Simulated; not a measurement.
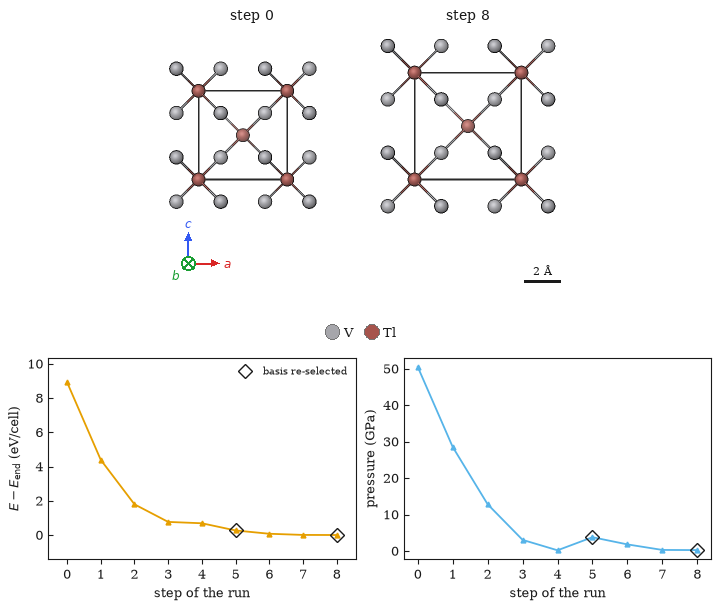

First and last geometry of a relaxation of solid TlV$_{2}$ (built on the cuprite_224 type) (coarse preliminary run), with the history of the run. A ball-and-stick model of the cell of the calculation, seen along the b axis.

Case: cuprite type (Pn-3m, No. 224).

Theory: DFT PBE, scalar-relativistic, plane waves, PAW.

Input
```yaml
crystal:
  lattice:
    - [4.9867419675, 0.0, 0.0]
    - [0.0, 4.9867419675, 0.0]
    - [0.0, 0.0, 4.9867419675]
  atoms:
    - { symbol: V, position: [0.25, 0.25, 0.25], spin: 1.54 }
    - { symbol: V, position: [0.25, 0.75, 0.75], spin: 1.54 }
    - { symbol: V, position: [0.75, 0.75, 0.25], spin: 1.54 }
    - { symbol: V, position: [0.75, 0.25, 0.75], spin: 1.54 }
    - { symbol: Tl, position: [0.0, 0.0, 0.0] }
    - { symbol: Tl, position: [0.5, 0.5, 0.5] }
basis:
  ecutwfc: 420
kpoints:
  mp_grid: { grid: [4, 4, 4] }
hamiltonian:
  xc: pbe
scf:
  occupations: { method: gaussian, width: 0.1 }
  lower_state_search: "off"
output:
  forces: true
  stress: true
  eigenvalues: true
  populations: true
magnetization:
  spin_polarized: true
relax:
  adjacent_minimum: "off"
  f_tol: 0.04
  max_steps: 70
  cell: { stress_tol: 0.4 }
```

Command:
```bash
dft run input.yaml --threads 1 --pin off --max-ram 2560MiB --backend cpu --events-out ev --progress --plain --runs-dir out
```

### Read the history and describe the run.

It converged. Over 6 accepted moves (8 points after the start) the energy falls by 8.923 eV per cell of the calculation. All forces vanish by symmetry, so only the cell relaxes. The pressure goes from 50.49 to 0.24 GPa. The SCF was repeated twice at an unchanged geometry on a basis and grid sized afresh for the cell, which shifted the energy by 0.421 eV per cell of the calculation at most. No atom moves by more than 0.005 Å relative to the cell. The volume changes by +75.2 %, with a = b = c 4.987 → 6.011 Å (+20.5 %). Near-neighbour distances that change, for instance: V1–Tl5 2.159 → 2.603 Å. The space group stays Pn-3m (No. 224).

Run time: the PBE cell relaxation behind this (6 atoms in its input) took 1.9 min of wall time on one thread of Arm Neoverse V2, with a peak memory of 0.58 GiB. The host was shared with other jobs. The program was a development build.
